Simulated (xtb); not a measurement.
Geometry relaxation, with input and output: C$_{4}$H$_{7}$Si (charge +1) (part 1 of 4)

- system: C$_{4}$H$_{7}$Si, charge +1
- method: GFN2-xTB, ALPB solvent hexadecane (xtb 6.7.1 later snapshot)

The geometry is that of the parent species in another charge or spin state. The geometry comes from this level: GFN2-xTB.

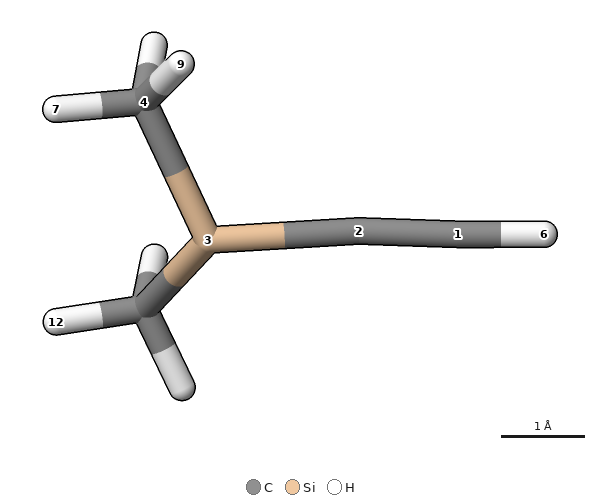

The input geometry (stick view, seen at a tilt; atoms are numbered from 1 in the order of the input).

## Input (input.xyz)
```
12
C4H7Si
C     -0.331510     2.869160     0.490910
C     -0.104820     1.687760     0.381480
Si     0.433880    -0.067040     0.407330
C     -0.958270    -1.235180     0.966400
C      1.203770    -0.600430    -1.247690
H     -0.571110     3.892640     0.543060
H     -0.599900    -2.254640     1.083820
H     -1.762770    -1.249100     0.232450
H     -1.380810    -0.917730     1.914530
H      1.997680     0.076450    -1.547720
H      0.452320    -0.599940    -2.035850
H      1.621530    -1.601960    -1.188710
```

Run on 1 thread of Arm Neoverse N1, 54 GiB of memory available, shared host.

Run as:
```bash
xtb input.xyz --ohess normal --gfn 2 --dipole --chrg 1 -u 0 --alpb hexadecane -P 1 > run.log
```

## The program's output
```
* xtb version 6.7.1
   ID    Z sym.   atoms
    1    6 C      1, 2, 4, 5
    2   14 Si     3
    3    1 H      6-12

           -------------------------------------------------
          |                Calculation Setup                |
           -------------------------------------------------

          program call               : xtb input.xyz --ohess normal --gfn 2 --dipole --chrg 1 -u 0 --alpb hexadecane -P 1
          coordinate file            : input.xyz
          omp threads                :                     1

           -------------------------------------------------
          |                 G F N 2 - x T B                 |
           -------------------------------------------------

      * Hamiltonian:
        H0-scaling (s, p, d)           1.850000    2.230000    2.230000
        zeta-weighting                 0.500000
      * Dispersion:
        s8                             2.700000
        a1                             0.520000
        a2                             5.000000
        s9                             5.000000
      * Repulsion:
        kExp                           1.500000    1.000000
        rExp                           1.000000
      * Coulomb:
        alpha                          2.000000
        third order                    shell-resolved
        anisotropic                    true
        a3                             3.000000
        a5                             4.000000
        cn-shift                       1.200000
        cn-exp                         4.000000
        max-rad                        5.000000

      * Solvation model:               ALPB
        Solvent                        hexadecane
        Parameter file                 internal GFN2-xTB/ALPB
        Dielectric constant                1.8800E+00
        Reference state                gsolv [1 M gas/solution]
        Free energy shift                  4.3969E-03 Eh       2.7591E+00 kcal/mol
        Temperature                        2.9815E+02 K
        Density                            6.6000E-01 kg/L
        Solvent mass                       8.6180E+01 g/mol
        Interaction kernel             P16
        Born radius scaling (c1)           1.2593E+00
        Born radii integrator          GBOBC
        Born offset                        0.0000E+00 a0       0.0000E+00 AA
        H-bond correction              false
        Ion screening                  false
        Surface tension                    1.0000E-05 Eh       1.5569E+01 dyn/cm
        Grid points                               230 per atom

          ...................................................
          :                      SETUP                      :
          :.................................................:
          :  # basis functions                  33          :
          :  # atomic orbitals                  32          :
          :  # shells                           18          :
          :  # electrons                        26          :
          :  max. iterations                   250          :
          :  Hamiltonian                  GFN2-xTB          :
          :  restarted?                      false          :
          :  GBSA solvation                   true          :
          :  PC potential                    false          :
          :  electronic temp.          300.0000000     K    :
          :  accuracy                    1.0000000          :
          :  -> integral cutoff          0.2500000E+02      :
          :  -> integral neglect         0.1000000E-07      :
          :  -> SCF convergence          0.1000000E-05 Eh   :
          :  -> wf. convergence          0.1000000E-03 e    :
          :  Broyden damping             0.4000000          :
          :  net charge                          1          :
          :  unpaired electrons                  0          :
          ...................................................

 iter      E             dE          RMSdq      gap      omega  full diag
   1    -13.5361355 -0.135361E+02  0.839E+00    3.95       0.0  T
   2    -13.6156080 -0.794726E-01  0.689E+00    2.52       1.0  T
   3    -13.6100586  0.554946E-02  0.319E+00    3.35       1.0  T
   4    -13.5651607  0.448979E-01  0.270E+00    2.51       1.0  T
   5    -13.6397042 -0.745435E-01  0.979E-01    2.74       1.0  T
   6    -13.6422425 -0.253831E-02  0.345E-01    3.05       1.0  T
   7    -13.6427929 -0.550371E-03  0.191E-01    3.02       1.0  T
   8    -13.6428773 -0.844471E-04  0.633E-02    3.00       1.0  T
   9    -13.6429114 -0.340325E-04  0.161E-02    2.97       1.8  T
  10    -13.6429117 -0.387684E-06  0.126E-02    2.98       2.3  T
  11    -13.6429117  0.193666E-08  0.642E-03    2.97       4.5  T
  12    -13.6429120 -0.268297E-06  0.255E-03    2.98      11.3  T
  13    -13.6429120 -0.325162E-07  0.101E-03    2.98      28.6  T
  14    -13.6429121 -0.817769E-08  0.296E-04    2.98      97.5  T
  15    -13.6429121 -0.678112E-09  0.732E-05    2.98     394.1  T

   *** convergence criteria satisfied after 15 iterations ***

         #    Occupation            Energy/Eh            Energy/eV
      -------------------------------------------------------------
         1        2.0000           -0.8599036             -23.3992
       ...           ...                  ...                  ...
         7        2.0000           -0.5786826             -15.7468
         8        2.0000           -0.5745280             -15.6337
         9        2.0000           -0.5718099             -15.5597
        10        2.0000           -0.5499953             -14.9661
        11        2.0000           -0.5494709             -14.9519
        12        2.0000           -0.5422799             -14.7562
        13        2.0000           -0.5284940             -14.3811 (HOMO)
        14                         -0.4191041             -11.4044 (LUMO)
        15                         -0.3367239              -9.1627
        16                         -0.3174478              -8.6382
        17                         -0.2699825              -7.3466
        18                         -0.2408693              -6.5544
       ...                                ...                  ...
        32                          1.2139521              33.0333
      -------------------------------------------------------------
                  HL-Gap            0.1093899 Eh            2.9767 eV
             Fermi-level           -0.4737991 Eh          -12.8927 eV

 SCC (total)                   0 d,  0 h,  0 min,  0.010 sec
 SCC setup                      ...        0 min,  0.000 sec (  3.580%)
 Dispersion                     ...        0 min,  0.000 sec (  0.793%)
 classical contributions        ...        0 min,  0.000 sec (  0.148%)
 integral evaluation            ...        0 min,  0.001 sec ( 11.224%)
 iterations                     ...        0 min,  0.006 sec ( 60.227%)
 molecular gradient             ...        0 min,  0.002 sec ( 22.837%)
 printout                       ...        0 min,  0.000 sec (  1.031%)

         :::::::::::::::::::::::::::::::::::::::::::::::::::::
         ::                     SUMMARY                     ::
         :::::::::::::::::::::::::::::::::::::::::::::::::::::
         :: total energy             -13.368381070155 Eh    ::
         :: w/o Gsasa/hb/shift       -13.363654501095 Eh    ::
         :: gradient norm              0.056981787378 Eh/a0 ::
         :: HOMO-LUMO gap              2.976650409446 eV    ::
         ::.................................................::
         :: SCC energy               -13.642898223456 Eh    ::
         :: -> isotropic ES            0.106537133608 Eh    ::
         :: -> anisotropic ES         -0.019285850664 Eh    ::
         :: -> anisotropic XC          0.008677358209 Eh    ::
         :: -> dispersion             -0.005982259633 Eh    ::
         :: -> Gsolv                  -0.042226245746 Eh    ::
         ::    -> Gelec               -0.037499676685 Eh    ::
         ::    -> Gsasa               -0.009123496139 Eh    ::
         ::    -> Ghb                  0.000000000000 Eh    ::
         ::    -> Gshift               0.004396927079 Eh    ::
         :: repulsion energy           0.274517153301 Eh    ::
         :: add. restraining           0.000000000000 Eh    ::
         :: total charge               1.000000000000 e     ::
         :::::::::::::::::::::::::::::::::::::::::::::::::::::

      -----------------------------------------------------------
     |                   =====================                   |
     |                        A N C O P T                        |
     |                   =====================                   |
     |               Approximate Normal Coordinate               |
     |                Rational Function Optimizer                |
      -----------------------------------------------------------

          ...................................................
          :                      SETUP                      :
          :.................................................:
          :   optimization level            normal          :
          :   max. optcycles                   200          :
          :   ANC micro-cycles                  20          :
          :   degrees of freedom                30          :
          :.................................................:
          :   RF solver                   davidson          :
          :   write xtbopt.log                true          :
          :   linear?                        false          :
          :   energy convergence         0.5000000E-05 Eh   :
          :   grad. convergence          0.1000000E-02 Eh/α :
          :   maximum RF displ.          1.0000000          :
          :   Hlow (freq-cutoff)         0.1000000E-01      :
          :   Hmax (freq-cutoff)         5.0000000          :
          :   S6 in model hess.         20.0000000          :
          ...................................................

generating ANC from exact Hessian ...
Using Lindh-Hessian (1995)
 Shifting diagonal of input Hessian by    9.8964487835779581E-003
 Lowest  eigenvalues of input Hessian
    0.000000    0.000000    0.000000    0.000000    0.000000    0.000000
    0.010000    0.010133    0.013543    0.013735    0.014338    0.015527
    0.024138    0.043125    0.044419    0.044681    0.050373    0.065103
 Highest eigenvalues
    0.955927    1.078155    1.080958    1.089152    1.095823    2.383347

........................................................................
.............................. CYCLE    1 ..............................
........................................................................

 iter      E             dE          RMSdq      gap      omega  full diag
   1    -13.6429121 -0.136429E+02  0.719E-06    2.98       0.0  T
   2    -13.6429121  0.124345E-13  0.587E-06    2.98    4918.6  T
   3    -13.6429121 -0.976996E-13  0.359E-06    2.98    8035.4  T
     SCC iter.                  ...        0 min,  0.002 sec
     gradient                   ...        0 min,  0.002 sec
 * total energy  :   -13.3683811 Eh     change       -0.4597922E-10 Eh
   gradient norm :     0.0569816 Eh/α   predicted     0.0000000E+00 (-100.00%)
   displ. norm   :     0.5181875 α      lambda       -0.2163617E-01
   maximum displ.:     0.2945297 α      in ANC's #6, #5, #13, ...

........................................................................
.............................. CYCLE    2 ..............................
........................................................................

 iter      E             dE          RMSdq      gap      omega  full diag
   1    -13.6587495 -0.136587E+02  0.150E+00    3.49       0.0  T
   2    -13.6588263 -0.768452E-04  0.925E-01    3.55       1.0  T
   3    -13.6583310  0.495358E-03  0.340E-01    3.51       1.0  T
   4    -13.6588518 -0.520833E-03  0.165E-01    3.56       1.0  T
   5    -13.6587726  0.792116E-04  0.134E-01    3.57       1.0  T
   6    -13.6588941 -0.121515E-03  0.262E-02    3.58       1.1  T
   7    -13.6588954 -0.129018E-05  0.594E-03    3.58       4.9  T
   8    -13.6588954 -0.166517E-07  0.290E-03    3.58       9.9  T
   9    -13.6588954 -0.193132E-08  0.149E-03    3.58      19.4  T
  10    -13.6588954 -0.775573E-09  0.584E-04    3.58      49.4  T
  11    -13.6588954 -0.232278E-09  0.175E-04    3.58     165.3  T
     SCC iter.                  ...        0 min,  0.004 sec
     gradient                   ...        0 min,  0.002 sec
 * total energy  :   -13.3811262 Eh     change       -0.1274508E-01 Eh
   gradient norm :     0.0235724 Eh/α   predicted    -0.1372294E-01 (   7.67%)
   displ. norm   :     0.4245595 α      lambda       -0.4797127E-02
   maximum displ.:     0.2965888 α      in ANC's #6, #5, #3, ...

........................................................................
.............................. CYCLE    3 ..............................
........................................................................

 iter      E             dE          RMSdq      gap      omega  full diag
   1    -13.6578159 -0.136578E+02  0.580E-01    3.70       0.0  T
   2    -13.6578274 -0.115072E-04  0.364E-01    3.72       1.0  T
   3    -13.6577971  0.303494E-04  0.921E-02    3.69       1.0  T
   4    -13.6578346 -0.375531E-04  0.310E-02    3.71       1.0  T
   5    -13.6578299  0.471915E-05  0.262E-02    3.71       1.1  T
   6    -13.6578350 -0.504982E-05  0.101E-02    3.72       2.8  T
   7    -13.6578354 -0.445856E-06  0.310E-03    3.72       9.3  T
   8    -13.6578354 -0.115453E-08  0.163E-03    3.72      17.7  T
   9    -13.6578354 -0.792800E-09  0.509E-04    3.72      56.7  T
  10    -13.6578354 -0.284208E-09  0.266E-04    3.72     108.6  T
     SCC iter.                  ...        0 min,  0.004 sec
     gradient                   ...        0 min,  0.002 sec
 * total energy  :   -13.3848335 Eh     change       -0.3707323E-02 Eh
   gradient norm :     0.0159922 Eh/α   predicted    -0.2830927E-02 ( -23.64%)
   displ. norm   :     0.5297321 α      lambda       -0.4052814E-02
   maximum displ.:     0.3122760 α      in ANC's #6, #5, #1, ...

........................................................................
.............................. CYCLE    4 ..............................
........................................................................

 iter      E             dE          RMSdq      gap      omega  full diag
   1    -13.6503425 -0.136503E+02  0.740E-01    3.78       0.0  T
   2    -13.6503584 -0.158713E-04  0.471E-01    3.79       1.0  T
   3    -13.6503557  0.273167E-05  0.763E-02    3.78       1.0  T
   4    -13.6503676 -0.119303E-04  0.456E-02    3.79       1.0  T
   5    -13.6503651  0.252613E-05  0.243E-02    3.79       1.2  T
   6    -13.6503648  0.273577E-06  0.190E-02    3.79       1.5  T
   7    -13.6503686 -0.382726E-05  0.627E-03    3.79       4.6  T
   8    -13.6503686 -0.122851E-07  0.218E-03    3.79      13.2  T
   9    -13.6503686 -0.136277E-08  0.756E-04    3.79      38.2  T
  10    -13.6503686 -0.324050E-09  0.312E-04    3.79      92.6  T
     SCC iter.                  ...        0 min,  0.004 sec
     gradient                   ...        0 min,  0.002 sec
 * total energy  :   -13.3859386 Eh     change       -0.1105125E-02 Eh
   gradient norm :     0.0258175 Eh/α   predicted    -0.2595046E-02 ( 134.82%)
   displ. norm   :     0.3932903 α      lambda       -0.4183925E-02
   maximum displ.:     0.3034571 α      in ANC's #1, #5, #6, ...

........................................................................
.............................. CYCLE    5 ..............................
........................................................................

 iter      E             dE          RMSdq      gap      omega  full diag
   1    -13.6545457 -0.136545E+02  0.701E-01    3.83       0.0  T
   2    -13.6545566 -0.109713E-04  0.425E-01    3.82       1.0  T
   3    -13.6544851  0.715190E-04  0.949E-02    3.84       1.0  T
   4    -13.6545621 -0.769331E-04  0.367E-02    3.82       1.0  T
   5    -13.6545641 -0.201787E-05  0.273E-02    3.82       1.1  T
   6    -13.6545664 -0.232023E-05  0.792E-03    3.82       3.6  T
   7    -13.6545664 -0.458043E-07  0.443E-03    3.82       6.5  T
   8    -13.6545665 -0.309125E-07  0.133E-03    3.82      21.8  T
   9    -13.6545665 -0.699245E-09  0.469E-04    3.82      61.5  T
  10    -13.6545665 -0.140757E-09  0.186E-04    3.82     154.8  T
     SCC iter.                  ...        0 min,  0.004 sec
     gradient                   ...        0 min,  0.002 sec
 * total energy  :   -13.3864328 Eh     change       -0.4942142E-03 Eh
   gradient norm :     0.0303008 Eh/α   predicted    -0.2415540E-02 ( 388.76%)
   displ. norm   :     0.2263737 α      lambda       -0.2692156E-02
   maximum displ.:     0.1425388 α      in ANC's #6, #1, #5, ...

........................................................................
.............................. CYCLE    6 ..............................
........................................................................
```

The xtb run behind this (12 atoms in its input) took 0.62 s (wall time) on one thread of Arm Neoverse N1. The machine was shared with other jobs.
